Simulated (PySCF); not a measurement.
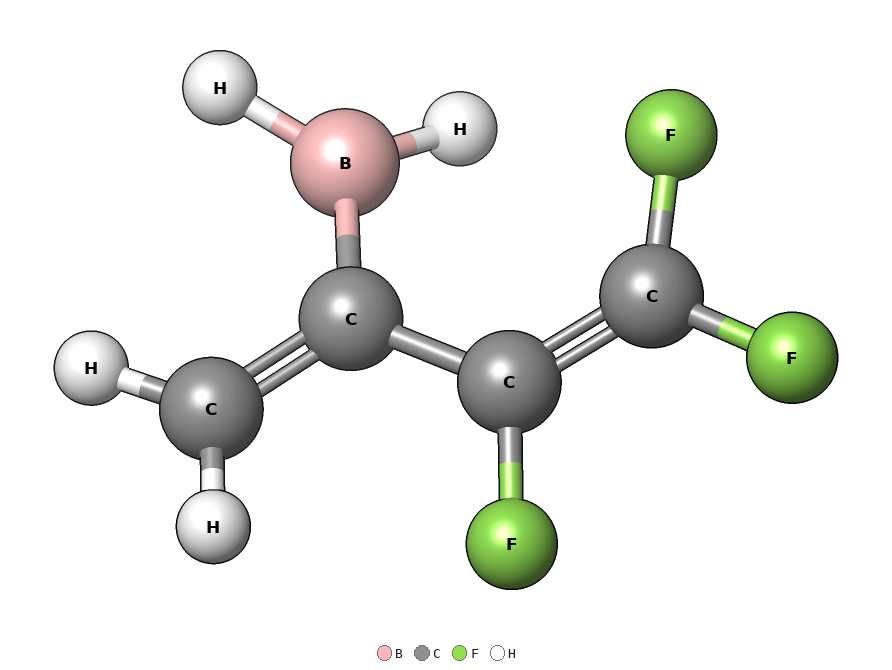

The geometry was computed by an optimisation with GFN2-xTB. No frequency run is at hand to confirm it as a minimum.

Give the formula.

Answer. C₄H₄BF₃, 12 atoms: 4 carbon, 4 hydrogen, 1 boron and 3 fluorine.

How many bonds of each kind are drawn?

Answer. 3 C–C, 3 C–F, 2 B–H, 2 C–H, 1 C–B.

Give the symmetry (Schoenflies symbol).

Answer. C1.

Name functional groups in it.

Answer. Among them: alkene, C–F bond, B–H bond.

Does it have rings?

Answer. It has no ring.

More results for the same structure follow; atom numbers are the same in all pictures, views and colours differ.

Electronic properties

No frequency run is at hand to confirm it as a minimum. Method: B3LYP/pcJ-1, gas phase (PySCF 2.14.0).

What does the calculation give?

- dipole moment: 1.61 D
- HOMO energy (Kohn–Sham orbital): −6.94 eV
- LUMO energy (Kohn–Sham orbital): −2.55 eV
- HOMO–LUMO gap: 4.39 eV

Spin–spin coupling

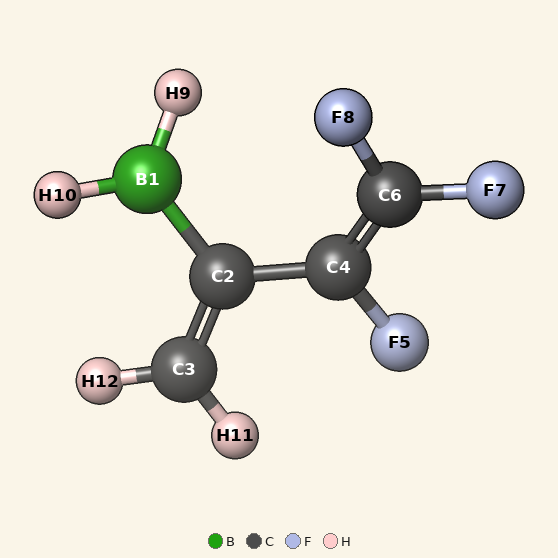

No frequency run is at hand to confirm it as a minimum. Level of theory: B3LYP/pcJ-1 indirect spin-spin coupling, non-relativistic, gas phase (PySCF 2.14.0). Isotopes: 11B, 13C, 19F, 1H.

Give the spin–spin coupling constants of these pairs, with the number of bonds between them: B1/H9, B1/H10, C2/F7, F5/F7.

```tsv
pair	bonds apart	J (Hz)
B1, H9	1	137.6
B1, H10	1	135.7
C2, F7	3	−2.2
F5, F7	3	63.6
```

Density functionals are unreliable for couplings to fluorine, so those rows may be far off.

Quadrupole coupling

No frequency run is at hand to confirm it as a minimum. Electric field gradients from the ground-state density, B3LYP/pcJ-1 (PySCF 2.14.0), non-relativistic apart from any core potentials.

Give the largest field-gradient component, the quadrupole coupling constant and the asymmetry for 11B at B1 (Q = 40.59 mb), 2H at H9 (Q = 2.86 mb), 2H at H10 (Q = 2.86 mb), 2H at H11 (Q = 2.86 mb), 2H at H12 (Q = 2.86 mb).

```tsv
atom	V_zz (a.u.)	e²qQ/h (MHz)	η
B1	0.600	5.72	0.11
H9	0.236	0.158	0.10
H10	0.237	0.159	0.11
H11	0.313	0.210	0.04
H12	0.323	0.217	0.04
```

The geometry is semi-empirical. Around B such bond lengths and angles can be off by a tenth of an ångström or more and by several degrees, and values that hang on the shape move with them.

The B3LYP/pcJ-1 indirect spin-spin coupling run behind this (12 atoms in its input) needed 1.9 min of wall time on one thread of Arm Neoverse N1, with a peak memory of 1 GiB. The host was shared with other jobs.
